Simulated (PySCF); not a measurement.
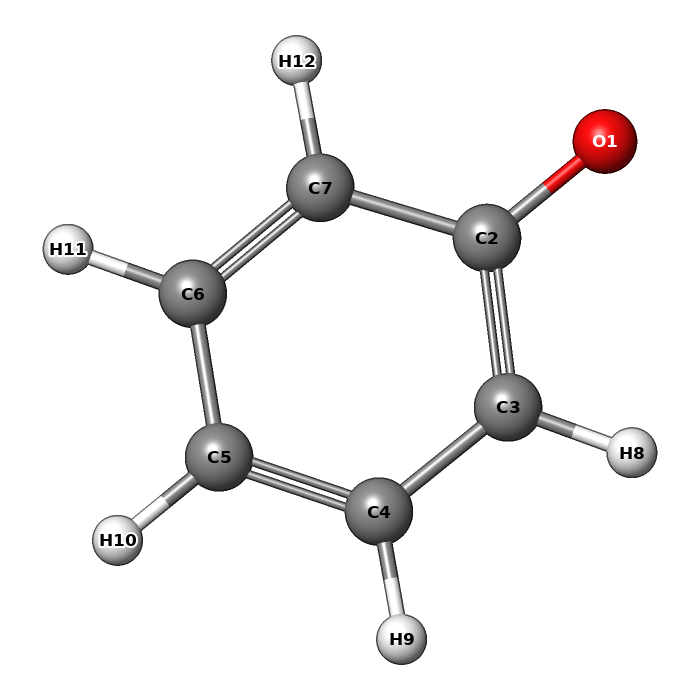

Charge −1, singlet. The computed structure is the end point of a GFN2-xTB optimisation. No frequency run is at hand to confirm it as a minimum. Method: delta-SCF UKS SCAN, pcX-2 on the ionised atom, pcseg-1 elsewhere, spin-free X2C (PySCF 2.14.0).

Give the core-electron binding energies (to vacuum) of O1 1s, C2 1s, C3 1s, C4 1s, C5 1s.

| atom | level | binding energy (eV) |
| --- | --- | --- |
| O1 | 1s | 530.0 |
| C2 | 1s | 286.2 |
| C3 | 1s | 284.3 |
| C4 | 1s | 285.3 |
| C5 | 1s | 284.7 |

The PySCF run behind this (12 atoms in its input) took 67 s (wall time) on one thread (processor not recorded).
